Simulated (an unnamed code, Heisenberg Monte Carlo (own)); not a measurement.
# 1 ML Co on Ag(001), 2 substrate layers, relaxed: checking a spin model with pencil and paper

Task: from a short table of exchange couplings for 1 ML Co on Ag(001), 2 substrate layers, relaxed, derive the molecular field and what follows from it.

Method: PBE; plane-wave spin-polarised DFT, collinear, PAW, exchange couplings from one run's states; PAW set soft_1, in the unnamed code.

In doubt: warnings of the run leave room for a lower electronic state (unnamed code), so energies may not be the lowest and differences between runs may mislead; couplings from runs with rigid moments are approximate, which bears on exchange couplings and what follows from them.

## (1) Starting point

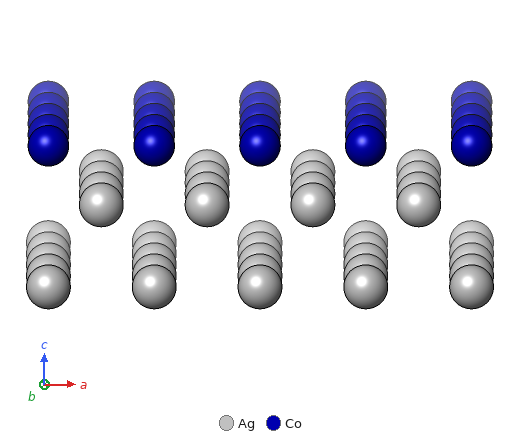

Start, viewed nearly edge on; silver light grey, cobalt blue. 4×4×1 cells are drawn. Some periodic images of atoms are drawn too.

The cell holds 3 atoms: 2 Ag and 1 Co. Its edges and angles: a = 2.889 Å, b = 2.889 Å, c = 17.800 Å, α = 90.0°, β = 90.0°, γ = 90.0°. Relaxed from a cell built as: pseudomorphic film on a typed substrate lattice, hard-sphere layer spacings, unrelaxed, 14 A of vacuum. Vacuum lies along c.

Structure file:

```cif
data_structure
_symmetry_space_group_name_H-M 'P 1'
_symmetry_Int_Tables_number 1
_cell_length_a 2.8889
_cell_length_b 2.8889
_cell_length_c 17.7998
_cell_angle_alpha 90.000
_cell_angle_beta 90.000
_cell_angle_gamma 90.000
_cell_volume 148.55
loop_
_atom_site_label
_atom_site_type_symbol
_atom_site_fract_x
_atom_site_fract_y
_atom_site_fract_z
_atom_site_occupancy
Ag1 Ag 0.00000 0.00000 0.39077 1
Ag2 Ag 0.50000 0.50000 0.50878 1
Co3 Co 0.00000 0.00000 0.60848 1
```

## (2) The couplings

Contents of input.yaml:

```yaml
crystal:
  lattice:
    - [2.888885, 0.0, 0.0]
    - [0.0, 2.888885, 0.0]
    - [0.0, 0.0, 17.799791]
  atoms:
    - { symbol: Ag, position: [0.0, 0.0, 0.3907691] }
    - { symbol: Ag, position: [0.5, 0.5, 0.50877553] }
    - { symbol: Co, position: [0.0, 0.0, 0.60848137], spin: 2.0 }
magnetization:
  spin_polarized: true
kpoints:
  mp_grid: { grid: [12, 12, 1] }
  band_path:
    path: [[0.0, 0.0, 0.0], [0.0, 0.5, 0.0], [0.5, 0.5, 0.0], [0.0, 0.0, 0.0]]
    npoints: 11
hamiltonian:
  xc: pbe
  pseudopotentials: { kind: paw, paw: { folder: soft_1 } }
scf:
  occupations: { method: fermi_dirac, width: 0.05 }
  lower_state_search: "off"
output:
  write_bands: true
  eigenstates:
    nscf_kmesh: { grid: [20, 20, 1] }
    top_band: c56
    exchange_couplings: { magnetic: [{ species: Co }] }
checkpoint:
  read: ground.run
```

Run with:

```console
$ dft run input.yaml --threads 4 --pin off --max-ram 8192MiB --backend cpu --events-out ev --progress --plain --runs-dir out
```

Numbers of over 12 decimals in the logs are rounded to 6 here.

The log of the run:

```text
checkpoint.read: the saved state is not known to keep all of this run's symmetry; the run is made under 1 of its 8 symmetry operations, on 74 k-points of its mesh in the place of 28
Engine: dft, aarch64-unknown-linux-gnu
Pseudopotentials: kind: paw
Pseudopotential: Ag, paw, valence charge 19, recommended cutoff 420 eV (normal), soft_1/Ag.paw
[...]
k-point 0 ↑: bands = [... 24 lower, -0.1599, -0.0394, 0.6116, 0.8944, 0.9569, 1.8493, 3.9882, 6.4030, ... 3 higher]
  k-point 1 ↑: bands = [... 24 lower, -0.1238, -0.0195, 0.5903, 0.8311, 0.9428, 2.0354, 4.2184, 6.5253, ... 3 higher]
  k-point 2 ↑: bands = [... 24 lower, -0.0623, 0.0780, 0.5328, 0.6748, 0.9600, 2.5144, 4.8259, 6.8918, ... 3 higher]
  k-point 73 ↓: bands = [... 24 lower, 1.8163, 3.0250, 3.0590, 5.0709, 5.0951, 7.9429, 7.9479, 9.3645, ... 3 higher]
[key lines of the parts left out:]
SCF converged after 3 iterations
Magnetization: 1.9115 μB (28.4558 up, 26.5442 down)
Free energy (F): -20304.908771 eV
Fermi energy:    2.411988 eV
```

Elapsed: 10 min, on 4 threads of Arm Neoverse V2, shared host; peak memory 2.8 GiB.

This run about the ferromagnetic state, at constrained moments, gave the couplings below. The convention is E = −Σ J_ij e_i·e_j over ordered pairs of unit vectors, so every pair counts twice and J > 0 favours parallel moments. The Co atoms that carry the moments see the same couplings, so one of them stands for all; s is +1 for neighbours whose moment is parallel in this state and −1 for opposed ones.

| distance (Å) | neighbours z | s | J (meV) |
| --- | --- | --- | --- |
| 2.89 | 4 | +1 | 16.9 |
| 4.09 | 4 | +1 | 1.23 |
| 5.78 | 4 | +1 | -0.643 |
| 6.46 | 4 | +1 | 0.552 |
| 6.46 | 4 | +1 | 0.654 |

Shells beyond 6.46 Å are left out: from this cut on the running sum stays, over the next shells, within 2.5 % of the sum out to 8.2 Å, so closeness to the program's value is partly built in; the exercise shows the formula.

## (3) Mean-field temperature

In mean field each spin sees h = 2 J₀ m along its own direction, with J₀ = Σ z s J (the 2 comes from counting each pair twice). For classical unit spins m = coth x − 1/x with x = h/k_BT, which is x/3 for small x, so order sets in at k_BT = 2 J₀/3.

| distance (Å) | z × s × J | term (meV) | running J₀ (meV) | 2 J₀/3k_B (K) |
| --- | --- | --- | --- | --- |
| 2.89 | 4 × (+1) × (16.9) | 67.6 | 67.6 | 523 |
| 4.09 | 4 × (+1) × (1.23) | 4.92 | 72.5 | 561 |
| 5.78 | 4 × (+1) × (-0.643) | -2.57 | 69.9 | 541 |
| 6.46 | 4 × (+1) × (0.552) | 2.21 | 72.2 | 558 |
| 6.46 | 4 × (+1) × (0.654) | 2.62 | 74.8 | 578 |

With k_B = 0.08617 meV/K: T = 2 × 74.77 / (3 × 0.08617) = 578 K. The program, summing all shells, gives 562 K.

## (4) A magnon energy

A small precession e_i ∝ exp(iq·R_i) about the ferromagnet obeys ħω(q) = (2g/μ)[J(0) − J(q)], without damping, with g = 2, μ = 1.943 the moment in Bohr magnetons that a rotation carries, and J(q) = Σ J cos(q·R). At the point M, q = (0.500, 0.500, 0.000) in fractions of the reciprocal vectors:

| distance (Å) | z | Σ cos(q·R) | (z − Σ cos) × J (meV) |
| --- | --- | --- | --- |
| 2.89 | 4 | -4.00 | 135 |
| 4.09 | 4 | 4.00 | 0 |
| 5.78 | 4 | 4.00 | 0 |
| 6.46 | 4 | -4.00 | 4.42 |
| 6.46 | 4 | -4.00 | 5.23 |

The sum is 145 meV, so ħω = 4 × 144.8 / 1.943 = 298 meV. The program's branch has 296 meV there.

## (5) Energies of other orders

The energy of a collinear order is −Σ z s J a spin, with the signs s of that order. Summed by program over every pair out to 8.2 Å, against the free energies of self-consistent runs at a smearing of 0.05 eV (meV a magnetic atom, above «ferro +»; q in fractions of the reciprocal vectors of the smallest cell):

| typed order | from the couplings | self-consistent | largest moment (μB) |
| --- | --- | --- | --- |
| antiferro q=(1/2,1/2,0) +− | 145 | 139 | 1.93 |

## (6) Results

| Item | Value |
| --- | --- |
| J₀ from the table | 74.8 meV |
| mean-field temperature by hand | 578 K |
| mean-field temperature of the program | 562 K |
| magnon at M, by hand and by the program | 298 and 296 meV |

**Reading.** The table gives J₀ = 74.8 meV and a mean-field temperature of 578 K, 2.9 % from the program's value. Summed by distance, the neighbours at 2.89 Å support the order most, with 67.6 meV. The couplings miss the energies of the other orders by up to 4 %; leaving out the last 1 Å of pairs moves the sums by under 0.01 meV.

**Limits.** Isotropic couplings in fewer than three dimensions give no order above 0 K, so the mean-field number is a scale of the couplings and no transition. Couplings at another state differ pair by pair by 18 % of their summed size (both at rigid moments); this tests the other formula, not the couplings tabled. In sibling runs with other settings (the kind of rotation and strain; 7 of 7 at rigid moments) the mean-field temperature, where this order stays the lowest by its couplings, runs from 594 to 995 K. This exercise is set only for crystals whose listed pairs give the program's mean-field value within 4 %, so that agreement is no test of the method. Temperatures are for classical spins of fixed length. The program's own search for lower states was off in the run that this rests on.

[Logs and program files are shortened in this print: banners, set-up blocks, solver, clock and traceback lines can be left out without a mark of their own.]

[Logs are printed without paths, hosts, clocks, repeated set-up lines and the standing remarks that a program may print on its own settings, such as how far it seeks lower states.]

[Hosts, paths, dates, database ids (printed as entryN), source tags and the programs' standing remarks are cut or masked in the printed files.]

[Where a cell is said to come from a database of computed structures, the database is the Materials Project.]
